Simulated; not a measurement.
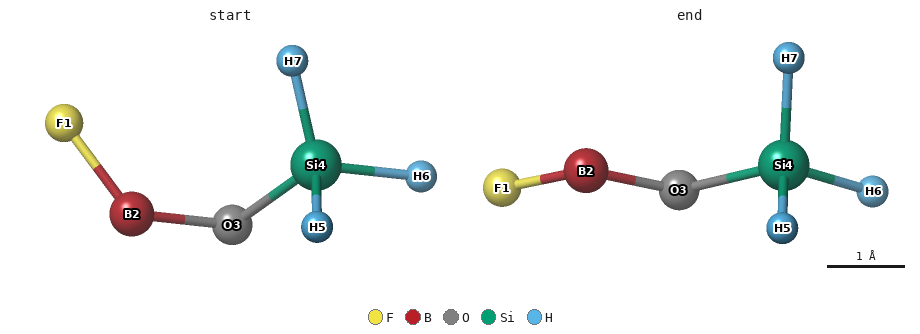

The structure of BSiH3OF (multiplicity 2) before (left) and after (right) a relaxation, at one scale.

Style: ball-and-stick. Shown from a free direction.

The run prepares the start of a later molecular dynamics calculation, from a guessed geometry.

Level of theory: UKS PBE/STO-3G.

Input file:
```yaml
crystal:
  periodic: [false, false, false]
  atoms:
    - { symbol: F, position_ang: [1.5979, -1.7916, 1.0375] }
    - { symbol: B, position_ang: [0.1344, -1.4775, 0.8724] }
    - { symbol: O, position_ang: [-0.4131, -0.1266, 1.093] }
    - { symbol: Si, position_ang: [-0.27, 0.6588, -0.4308] }
    - { symbol: H, position_ang: [-1.1961, -0.0809, -1.4025] }
    - { symbol: H, position_ang: [-0.8553, 2.0351, -0.2856] }
    - { symbol: H, position_ang: [1.0636, 0.7146, -0.9298] }
magnetization:
  spin_polarized: true
  initial_magnetization: 1
basis:
  gaussian: { orbitals: STO-3G }
hamiltonian:
  xc: pbe
relax:
  f_tol: 0.02
  max_steps: 40
```

Run as
```bash
dft run input.yaml --threads 1 --pin off --max-ram 2048MiB --backend cpu --events-out ev --progress --plain --runs-dir out
```

Q: Summarise the run.

A: The energy falls by 123.8 kJ/mol in 10 geometry steps. Largest force component: 5.1 eV/Å at the start, 0.015 eV/Å at the end. F1 moves most after the best rigid fit: 0.98 Å. Largest moves by element: F 0.98 Å, B 0.58 Å, H 0.52 Å, O 0.51 Å, Si 0.13 Å. Near-neighbour distances that change, for instance: F1–B2 1.506 → 1.336 Å, B2–O3 1.474 → 1.385 Å, Si4–H5 1.533 → 1.459 Å, Si4–H6 1.503 → 1.456 Å. Among the angles between lasting bonds that change: B2–O3–Si4 104.8° → 114.0°, F1–B2–O3 122.4° → 117.4°, O3–Si4–H5 106.9° → 111.5°. Among other motions, groups turn about B2–O3 by about 90°. Cost: 11 s on 1 thread of AMD EPYC 9R45 96-Core Processor (Zen 5), on a shared host, peak memory 0.17 GiB.

Limits of the set-up: STO-3G is a minimal basis, so the numbers are rough.
